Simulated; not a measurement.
# Single-point calculation, with input and output: Na

- system: Na (1 atom in the cell)
- method: DFT, LDA, plane waves, PAW, no spin polarisation

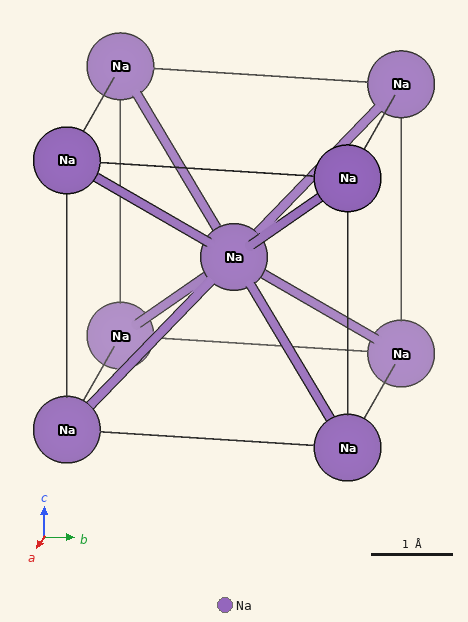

The structure as given in the input (ball-and-stick view of the cell 2 times as large as that of the calculation, set on its symmetry axes, seen at an oblique angle). An atom can appear more than once, as a periodic image. Near neighbours in the periodic cell (some may lie outside the picture): Na has 8 Na at 3.09 Å.

Key numbers:

- outcome: converged
- space group (tolerance 0.01 Å): Im-3m (229)
- electrons treated: 9
- free energy: −1466.4291 eV
- Fermi energy: 4.246 eV
- pressure: 7.21 GPa
- largest force (length of the vector): under 0.001 eV/Å
- hardware: 1 thread of Arm Neoverse V1, 112 GiB of memory available, shared host
- wall time: 1.5 s
- peak memory: 0.24 GiB

Remarks:

Settings chosen away from the usual ones: kpoints.mp_grid.grid = [10, 10, 10], scf.algorithm = "direct_min". These settings are looser than, or depart from, a standard set-up, so the numbers are not reference values for this system.

The input:
```yaml
crystal:
  lattice:
    - [-1.7839792305, 1.7839792305, 1.7839792305]
    - [1.7839792305, -1.7839792305, 1.7839792305]
    - [1.7839792305, 1.7839792305, -1.7839792305]
  atoms:
    - { symbol: Na, position: [0.0, 0.0, 0.0] }
kpoints:
  mp_grid: { grid: [10, 10, 10] }
scf:
  occupations: { method: fermi_dirac, width: 0.05 }
  algorithm: direct_min
hamiltonian:
  xc: lda
  pseudopotentials: { kind: paw }
output:
  forces: true
  stress: true
  eigenvalues: true
  populations: true
```

Run as:
```bash
dft run input.yaml --threads 1 --pin off --max-ram 2048MiB --backend cpu --events-out ev --progress --plain --runs-dir out
```

The program's output:
```
Engine: dft, aarch64-unknown-linux-gnu
Pseudopotentials: kind: paw
Pseudopotential: Na, paw, valence charge 9, recommended cutoff 420 eV (normal), Na.paw
Functional definition: SPW92
  exchange = slater_x
  correlation = pw_c
Crystal: 1 atoms, lattice volume = 22.711 Å³
Basis set: ecut = 420 eV, 429 PW (Γ)
Bands: 9, of which v1, the nominal top of the filled ones, is band 5 counted from 1 (4 counted from 0)
Symmetry: 48 space group operations
Space group: Im-3m (ITA 229), of the structure as read, at distance tolerance 2.8e-5 Å
k-points: 47 of 1000
Non-local potential: Na, projectors of the file, l = 0: 3, l = 1: 2, l = 2: 1
PAW form: soft (Blöchl's): semilocal exchange-correlation on the pseudo side does not see the compensation charge
PAW frozen core: Na, regenerated for the run's functional, and the local potential with it (the file was generated under x = pbe(κ = 0.804, μ = 0.2195149727645171), c = pbe(β = 0.06672455060314922))
PAW one-centre angular grid: Na, 110 points (default); XC on 64 Gauss nodes
Initial density: superposition of atomic densities (neutral atoms: chi_scale 0, normalization atom), corrected by the library's trained network
Initial wavefunctions: pseudopotential atomic-orbital guess
Functional: x = slater, c = lda
SCF iter   1: F=—  HF=-1466.433320 eV  |F-HF|=—  |Δ(HF+E_count)|=         —  Δρ=7.77e-3  dr2=5.60e-3  ethr=1.77e-3  ⟨swp⟩=7.3  Hψ=1974  notcnv=1
preconditioner: auto → none  [insulator: Δε(μ)=0.217 eV  Ē_g=10.511 eV  σ=0.050 eV  W_gap=0.55  n_scr=0 (ndim 8)  ℏωp=7.8 eV  f_vac=0.000  D(μ)=0.73/eV (n_scr^D=0)  ε∞_Penn≈1.5]
SCF iter   2: F=—  HF=-1466.429969 eV  |F-HF|=—  |Δ(HF+E_count)|=   3.35e-3  Δρ=3.38e-3  dr2=9.72e-4  ethr=6.22e-5  ⟨swp⟩=3.2  Hψ=1075  notcnv=0
iter 3 solved again at ethr=1.32e-10 eV; its pass at ethr=1.08e-5 eV (dr2=1.19e-8 eV) is discarded
SCF iter   3: F=—  HF=-1466.429091 eV  |F-HF|=—  |Δ(HF+E_count)|=   8.79e-4  Δρ=9.57e-6  dr2=9.09e-9  ethr=1.32e-10  ⟨swp⟩=4.0  Hψ=1662  notcnv=0
eigensolver tolerance schedule: the retry pair's looser diagonalisation over-reported the residual by 0.31 of it (diagonalisation noise at 0.31 of the residual, at the tolerance the schedule requests for it); recorded, not acted on — ethr = c·dr2/N_el stays at c = 1.0e-1
SCF iter   4: F=-1466.429091 eV  HF=-1466.429091 eV  |F-HF|=4.55e-13  |Δ(HF+E_count)|=   1.42e-9  Δρ=6.90e-8  dr2=2.90e-13  ethr=1.01e-10  ⟨swp⟩=2.0  Hψ=637  notcnv=0
SCF 1 converged in 4 iterations: F = -1466.429091 eV  dr2 = 2.90e-13
  Residual-converged pass: ⟨swp⟩=2.0  Hψ=576  notcnv=0  max |occ|·‖R‖ = 6.6e-6 eV (tolerance 6.7e-6 eV)  dr2=2.30e-13  dr2_onsite=9.04e-14  max |Δocc| = 1.1e-12
  greatest PAW one-centre occupation: 0.999 electrons in one spin orbital (limit 2), on the Na atom at site 0 (counted from 0), in its partial waves of l = 0
```

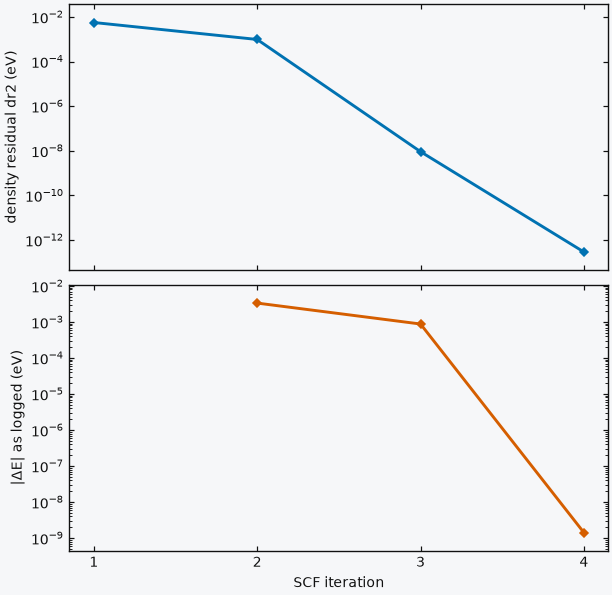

Convergence of the self-consistent field: density residual dr2 and size of the energy change against the SCF iteration. The residual falls at every step.

```
SCF converged after 4 iterations
Stability not checked: this state was not tested for a lower state beside it, because a direct minimisation reached the state, and no test of it is asked (direct_minimisation; see scf.lower_state_search)
Free energy (F): -1466.429091 eV
Harris-Foulkes:  -1466.429091 eV  (|F-HF|=4.55e-13)
Internal energy: -1466.423783 eV  (E = F + TS)
E sigma→0 (E₀):  -1466.426437 eV
Entropy (-TS):   -0.005308 eV (-5.308 meV/atom)
Fermi energy:    4.246444 eV
--- Per-component energies (eV) ---
  E_band       = -217.147479
  E_kinetic    = 121.453786
  E_local      = -1289.103988  (includes V_loc(G=0)·N_el)
  E_nonlocal   = 117.085868
  E_hartree    = 461.717357
  E_xc         = -38.253486
  E_vxc        = -49.778832  (∫ρ·V_xc dr)
  E_paw        = -244.628601  (= ΣΔE_a)
  E_vpaw       = -40.239008  (= ΣTr[D̂ρ^β])
  E_aug_tail   = -0.000013  (compensation charges beyond the density's cutoff)
  E_ewald      = -594.835595
  E_core_change = 0.140890  (= ΣΔE_core)
  E_smearing   = -0.005308  (= −TS)
  E_closure    = 0.000000  (closes the sum)
  Σ components = -1466.429091   (vs F -1466.429091, Δ=0.00e0)
--- Forces (eV/Å), atoms counted from 1 ---
  atom   1  Na     0.00000000     0.00000000    -0.00000000
  max |Σ_I F_I| component: 1.58e-29 eV/Å
--- Stress (GPa, compression-positive) ---
        7.211506      -0.000000       0.000000
        0.000000       7.211506      -0.000000
       -0.000000      -0.000000       7.211506
  P = ⅓ Tr σ = 7.2115 GPa (72.115 kbar)
--- Band table (eV; the first three rows and the last of 47) ---
  k-point 0: bands = ["-48.0866", "-20.5176", "-20.5176", "-20.5176", "-0.2110", "19.3472", "19.3472", "19.3472", "20.8576"]
  k-point 1: bands = ["-48.0847", "-20.5358", "-20.5230", "-20.5177", "0.0388", "17.0397", "18.1540", "18.9945", "19.6511"]
  k-point 2: bands = ["-48.0796", "-20.5828", "-20.5371", "-20.5181", "0.7765", "13.7204", "16.6457", "18.3322", "18.3952"]
  k-point 46: bands = ["-48.0518", "-20.6419", "-20.6419", "-20.6419", "9.5811", "9.5811", "11.1086", "11.1086", "11.1086"]
--- Löwdin populations: 1 site ---
  site symbol       q [e]
     0     Na      8.9676
  spilling = 0.003602 (of n_electrons = 9.000000)
```

File populations.tsv:
```
# site	symbol	l	j	q
# orbitals = lowdin
# n_electrons = 9.000000
# spilling = 0.003602
0	Na	0_2S	-	1.986045
0	Na	0_3S	-	0.983125
0	Na	1_2P	-	5.998410
```
